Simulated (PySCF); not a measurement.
# C3H5F3OS: runs on many settings, part 2 of 2

PySCF 2.14.0. Atoms count from 0.

### 6 J couplings: B3LYP/aug-cc-pVDZ in methanol

What the job is given:

```
{"job": {"kind": "j", "xc": "B3LYP", "basis": "aug-cc-pVDZ", "solvent": "methanol"}, "charge": 0, "multiplicity": 1}
F      2.301715     1.186981     1.384373
C      1.819329     0.323953     0.501701
F      2.363030    -0.875936     0.780813
F      2.321170     0.663310    -0.699780
O      0.503106     0.331330     0.547747
C     -0.150429    -0.589705    -0.349898
C     -1.644970    -0.437253    -0.149743
S     -2.251394     1.172151    -0.759676
H      0.130713    -0.350679    -1.381135
H      0.165065    -1.610911    -0.107390
H     -2.174496    -1.191503    -0.728697
H     -1.899388    -0.531030     0.904818
H     -1.487838     1.909778     0.039138
```

Level: B3LYP/aug-cc-pVDZ indirect spin-spin coupling, non-relativistic, IEF-PCM methanol.

Log:

```text
coarse grid: 12328 points
cycle   1  E = -890.1907170310  dE =  1.297e+00  |g| = 1.002e+00  |ddm| = 7.709e+00
cycle   2  E = -889.9984828183  dE =  1.922e-01  |g| = 1.512e+00  |ddm| = 3.210e+00
cycle   3  E = -890.3643678525  dE = -3.659e-01  |g| = 4.333e-02  |ddm| = 1.914e+00
cycle   4  E = -890.3646951172  dE = -3.273e-04  |g| = 2.411e-02  |ddm| = 1.474e-01
cycle   5  E = -890.3648255314  dE = -1.304e-04  |g| = 8.743e-03  |ddm| = 5.879e-02
cycle   6  E = -890.3648384588  dE = -1.293e-05  |g| = 2.184e-03  |ddm| = 1.292e-02
cycle   7  E = -890.3648393848  dE = -9.260e-07  |g| = 3.500e-04  |ddm| = 4.127e-03
final grid: 118256 points
cycle   8  E = -890.3692739478  dE = -3.991e-05  |g| = 5.606e-03  |ddm| = 1.389e-01
cycle   9  E = -890.3692687555  dE =  5.192e-06  |g| = 7.783e-03  |ddm| = 2.230e-02
cycle  10  E = -890.3692800091  dE = -1.125e-05  |g| = 4.261e-04  |ddm| = 1.111e-02
cycle  11  E = -890.3692800372  dE = -2.805e-08  |g| = 2.238e-04  |ddm| = 1.104e-03
cycle  12  E = -890.3692800462  dE = -8.993e-09  |g| = 5.396e-05  |ddm| = 3.573e-04
cycle  13  E = -890.3692800467  dE = -5.625e-10  |g| = 1.609e-05  |ddm| = 1.185e-04
converged SCF energy = -890.3692800467

Indirect spin-spin couplings (Hz)
  i      j    bonds     total        FC       PSO       DSO        SD
  0 F    1 C    1   -181.080  -155.988   -31.809     1.700     5.017
  0 F    2 F    2     65.258    98.883   -63.104    -0.126    29.604
  0 F    3 F    2     66.032   100.829   -64.211    -0.115    29.529
  0 F    4 O    2    -42.607   -49.901     7.787    -0.062    -0.431
  0 F    5 C    3      2.302     1.560     0.268    -0.418     0.892
  0 F    6 C    4     -0.582    -0.715     0.242    -0.220     0.112
  0 F    8 H    4     -0.510     0.356     0.730    -1.508    -0.088
  0 F    9 H    4     -0.677     0.190     0.747    -1.519    -0.095
  0 F   10 H    5      1.819     2.089     0.860    -1.192     0.061
  0 F   11 H    5      0.187     0.389     0.347    -0.525    -0.024
  0 F   12 H    6      0.173     0.052    -0.283     0.484    -0.080
  1 C    2 F    1   -210.226  -188.587   -29.043     1.713     5.691
  1 C    3 F    1   -210.163  -188.340   -29.173     1.717     5.632
  1 C    4 O    1     -2.681    -7.052     4.648    -0.278         -
  1 C    5 C    2     -3.217    -3.141    -0.157     0.081         -
  1 C    6 C    3      4.637     4.612     0.061    -0.036         -
  1 C    8 H    3      0.216     0.214    -0.287     0.290         -
  1 C    9 H    3      0.219     0.228    -0.275     0.266         -
  1 C   10 H    4      0.868     0.903     0.214    -0.249         -
  2 F    3 F    2     56.034   121.899   -96.844     0.043    30.937
  2 F    4 O    2     -1.055    -6.422     8.186    -0.012    -2.807
  2 F    5 C    3      3.257     4.056    -0.824     0.127    -0.103
  2 F    6 C    4     -0.164    -0.055     0.065    -0.150    -0.024
  2 F    7 S    5     -0.464    -0.163    -0.261    -0.062     0.023
  2 F    8 H    4      1.017     1.038     0.527    -0.282    -0.265
  2 F    9 H    4     -0.300     0.037    -1.671     1.662    -0.328
  2 F   10 H    5     -0.391    -0.048     0.364    -0.683    -0.024
  2 F   11 H    5     -0.368    -0.019     0.085    -0.373    -0.061
  2 F   12 H    6      0.269     0.175     0.609    -0.664     0.149
  3 F    4 O    2     -1.737    -6.869     7.962    -0.015    -2.815
  3 F    5 C    3      3.188     3.863    -0.671     0.118    -0.121
  3 F    9 H    4      1.301     1.337     0.642    -0.411    -0.267
  3 F   10 H    5     -0.416    -0.037     0.450    -0.808    -0.021
  3 F   11 H    5      1.248     1.606     0.670    -1.070     0.043
  4 O    5 C    1      8.646    10.188    -1.356    -0.186         -
  4 O    6 C    2     -7.826    -7.865     0.091    -0.051         -
  4 O    8 H    2     -0.889    -0.504    -0.330    -0.056         -
  4 O    9 H    2     -0.934    -0.580    -0.312    -0.042         -
  4 O   10 H    3     -9.376    -9.439    -0.106     0.169         -
  4 O   11 H    3     -2.511    -2.271    -0.051    -0.189         -
  4 O   12 H    4      0.216     0.440     0.158    -0.382         -
  5 C    6 C    1     94.520    95.310    -1.063     0.272         -
  5 C    7 S    2      0.480     0.657    -0.183     0.006         -
  5 C    8 H    1    157.161   156.336    -0.380     1.204         -
  5 C    9 H    1    151.936   151.087    -0.310     1.160         -
  5 C   10 H    2      1.590     1.577    -0.020     0.033         -
  5 C   11 H    2     -4.489    -4.401    -0.114     0.026         -
  5 C   12 H    3      1.444     1.423    -0.149     0.170         -
  6 C    7 S    1     -7.595    -8.913     1.281     0.037         -
  6 C    8 H    2     -5.410    -5.355    -0.084     0.029         -
  6 C    9 H    2     -1.917    -1.910    -0.015     0.007         -
  6 C   10 H    1    154.813   153.529     0.327     0.958         -
  6 C   11 H    1    160.146   158.856     0.289     1.001         -
  6 C   12 H    2     -2.370    -2.644     0.261     0.012         -
  7 S    8 H    3      1.221     1.285    -0.095     0.031         -
  7 S    9 H    3      2.407     2.595    -0.079    -0.109         -
  7 S   10 H    2      5.377     5.096     0.319    -0.038         -
  7 S   11 H    2      0.430     0.497    -0.022    -0.045         -
  7 S   12 H    1     21.076    17.864     3.109     0.102         -
  8 H    9 H    2     -9.403    -9.116     1.158    -1.445         -
  8 H   10 H    3      1.323     1.156     0.299    -0.132         -
  8 H   11 H    3      7.932     8.692     1.726    -2.486         -
  9 H   10 H    3      2.661     2.422     0.068     0.170         -
  9 H   11 H    3      1.991     1.888     0.258    -0.155         -
  9 H   12 H    4     -0.879    -0.483     0.980    -1.376         -
 10 H   11 H    2    -12.430   -12.207     1.827    -2.049         -
 10 H   12 H    3      9.465    10.928     1.450    -2.914         -
 11 H   12 H    3      2.583     2.367    -0.062     0.278         -
```

It took 98 s on 1 thread of Arm Neoverse N1, shared host; peak memory 1.1 GiB.

The basis is not made for couplings: without tight functions at the nuclei these values are rough.

Couplings of 1 Hz or more, nine at most for each number of bonds, with means over like pairs (isotopes 13C, 19F, 1H, 17O, 33S):

```tsv
pair	bonds	J (Hz)	Fermi contact (Hz)	dihedral (°)
F0–C1	1	-200.5	-177.6	–
C6–H10	1	157.5	156.2	–
C5–H8	1	154.5	153.7	–
C5–C6	1	94.5	95.3	–
S7–H12	1	21.1	17.9	–
O4–C5	1	8.6	10.2	–
C6–S7	1	-7.6	-8.9	–
C1–O4	1	-2.7	-7.1	–
F0–F2	2	62.4	107.2	–
F0–O4	2	-15.1	-21.1	–
H10–H11	2	-12.4	-12.2	–
H8–H9	2	-9.4	-9.1	–
O4–C6	2	-7.8	-7.9	–
C6–H8	2	-3.7	-3.6	–
C1–C5	2	-3.2	-3.1	–
S7–H10	2	2.9	2.8	–
C6–H12	2	-2.4	-2.6	–
H10–H12	3	6.0	6.6	–
O4–H10	3	-5.9	-5.9	–
H8–H11	3	5.3	5.6	–
C1–C6	3	4.6	4.6	180
F0–C5	3	2.9	3.2	–
S7–H8	3	1.8	1.9	–
H8–H10	3	1.7	1.5	67
C5–H12	3	1.4	1.4	-60
```

Where two rows join the same classes of atoms, they are the two kinds of pair (J and J′ of an AA′XX′ pattern), each a mean over its own pairs alone.

The spin-dipole term was solved for some atoms only; pairs without it lack that part.

The response was solved for the nuclei of C, F, H alone, so couplings that need other nuclei can be missing.

Quadrupole couplings from the field gradients of the same density:

```tsv
atom	isotope	eQq/h (MHz)	η
S7	33S	38.5	0.62
O4	17O	-10.3	0.94
```

Shifts (PBE0/pcSseg-1, scaled to CDCl3 for protons on carbon, raw for the others) and these couplings together give the proton spectrum at 300 MHz below.

1H NMR δ 4.18 (t, J = 4.0 Hz, 2H), 2.72 (m, 2H), 2.49 (m, 1H). The letters are first-order; like nuclei with unlike couplings give more lines.

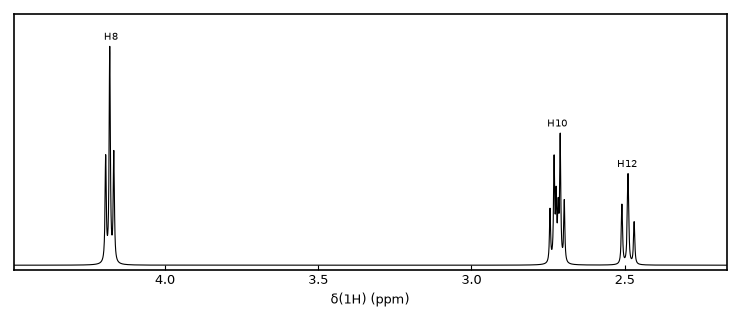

Simulated proton spectrum at 300 MHz, by exact diagonalisation of each spin system; lines 1.2 Hz wide, exchangeable protons uncoupled.

### 7 Comparing the runs: NMR shifts

Shifts (ppm) of some atoms, chosen among heavy atoms and hydrogens apart, means over like atoms, with basis size and wall time:

```tsv
run	C1	C5	C6	H8	H12	F0	O4	functions	time
PBE0/pcSseg-1	130.7	74.5	30.8	4.32	2.49	-77.8	111.4	168	35 s
revPBE/pcSseg-1	133.8	75.9	32.8	4.38	2.34	-96.5	121.3	168	49 s
```

### 8 Outcome

This closing draws on all 2 parts.

| quantity | value |
| --- | --- |
| 13C shifts against TMS (PBE0/pcSseg-1) | 130.7, 74.5, 30.8 ppm |
| 1H shifts against TMS (PBE0/pcSseg-1, means over atoms taken as alike) | 4.32, 2.77, 2.49 ppm |
| 19F shifts against CFCl3 (PBE0/pcSseg-1, means over atoms taken as alike) | -77.8 ppm |
| 17O shifts against H2O (PBE0/pcSseg-1) | 111.4 ppm |
| 33S shifts against CS2 (PBE0/pcSseg-1) | -98 ppm |
| lowest singlet (PBE0/def2-SVPD) | 5.75 eV (216 nm), f = 0.004 |
| brightest single state of those computed | state 2, 6.39 eV, f = 0.041 |
| lowest triplet | 5.24 eV |
| largest coupling of the table (B3LYP/aug-cc-pVDZ) | 1J(F,C) F0–C1, -200.5 Hz |
| range of the shift of F0 | -96.5 to -77.8 ppm |
| property runs in this session | 5, of which 1 failed and 0 gave unsound results |

Single values in the summary come from the first run of each kind that ended normally (PBE0/pcSseg-1; PBE0/def2-SVPD; B3LYP/aug-cc-pVDZ), which need not be the best level. The most deshielded hydrogen is H8, H9 (mean) (hydrogen on an sp3 CH2 bonded to O), at 4.32 ppm: its carbon carries O, hence the downfield position. At PBE0/pcSseg-1: The largest span, 359 ppm, is at S7, where the paramagnetic term is -453 ppm. The lowest singlet, at 5.75 eV, is HOMO→LUMO 0.88, HOMO→LUMO+2 0.09 and is weak; of the 6 states computed, the strongest absorption comes from state 2 at 6.39 eV. The lowest triplet lies 0.51 eV below the lowest singlet (triplets in Tamm-Dancoff, singlets in full TDDFT). In the run at B3LYP/aug-cc-pVDZ, the largest coupling of the table is F0–C1 (mean over like pairs), -200.5 Hz, of which the Fermi-contact term gives -177.6 Hz. Couplings across rotatable bonds belong to this one conformer; where others are populated, the observed values are averages, and the simulated multiplets take (2 J gauche + J anti)/3 across rotating chain bonds. Density functionals describe couplings to fluorine poorly, F–F couplings above all, so those rows are rough. Among the atoms with a shift in every run: Across the 2 runs the shift of F0 (with its like atoms) moves most, between -96.5 (revPBE/pcSseg-1) and -77.8 ppm (PBE0/pcSseg-1). Couplings from bases without tight functions are rough.
